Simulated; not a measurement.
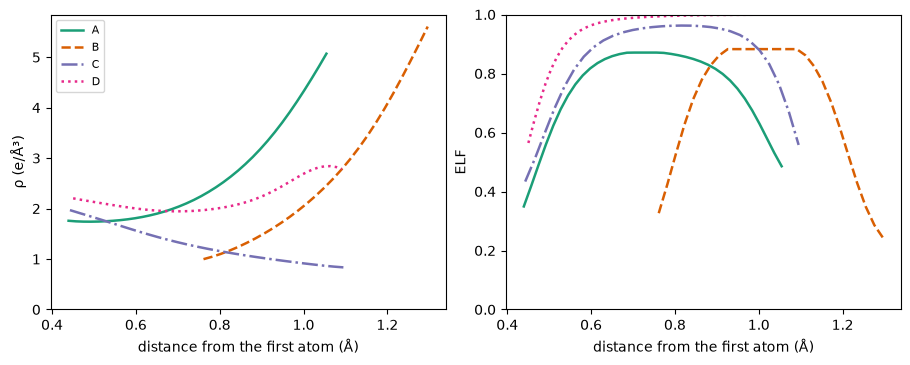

C$_{2}$H$_{8}$OSi. Electron density and ELF along straight lines between neighbouring atoms. The curves leave out the atomic cores.

The reactant side of a reaction path; geometry: PBE0-D4/def2-TZVP.

Method: RKS PBE0-D4/def2-TZVPP.

```yaml
atoms:
  - { symbol: Si, position_ang: [-0.7309, -0.0310, 0.7747] }
  - { symbol: C, position_ang: [0.8821, -0.8461, 1.2312] }
  - { symbol: O, position_ang: [-1.0023, -0.0343, -0.8489] }
  - { symbol: C, position_ang: [-0.2080, 0.6890, -1.7562] }
  - { symbol: H, position_ang: [0.7935, 0.2533, -1.8522] }
  - { symbol: H, position_ang: [-1.8780, -0.7621, 1.3664] }
  - { symbol: H, position_ang: [-0.7181, 1.3776, 1.2711] }
  - { symbol: H, position_ang: [1.7360, -0.3117, 0.8072] }
  - { symbol: H, position_ang: [0.9146, -1.8800, 0.8796] }
  - { symbol: H, position_ang: [1.0027, -0.8532, 2.3184] }
  - { symbol: H, position_ang: [-0.1023, 1.7390, -1.4555] }
  - { symbol: H, position_ang: [-0.6892, 0.6595, -2.7356] }
```

Which curve belongs to which contact (C–H, C–O, C–Si and Si–O)? The first atom named is at distance zero.

Answer. Curve A: C–O (1.41 Å): the density is about 2 e/Å³ at the midpoint, with its minimum of 1.7 e/Å³ about 0.5 Å from C; the ELF peaks at about 0.85 between the atoms: a shared but strongly polarised pair. Curve B: Si–O (1.65 Å): the density is about 1.2 e/Å³ at the midpoint; the ELF peaks at about 0.90 between the atoms, as expected for a shared but strongly polarised pair. Curve C: C–Si (1.86 Å): ρ is about 0.99 e/Å³ halfway; the ELF peaks at about 0.95 between the atoms: localised, covalent bonding. Curve D: C–H (1.09 Å): the density is about 2.1 e/Å³ at the midpoint; the ELF climbs to about 1 towards the hydrogen, as it does in any bond to H (a covalent bond by its length).

Timing: the PBE0-D4/def2-TZVPP run behind this (12 atoms in its input) took 11 s of wall time on 4 threads of Intel Xeon at 2.5 GHz. Launch command: `dft run in.yaml --threads 4 --pin off --events-out ev --progress --plain --max-ram 9574MiB`. The host was shared, so the time is rough. The program was a development build.
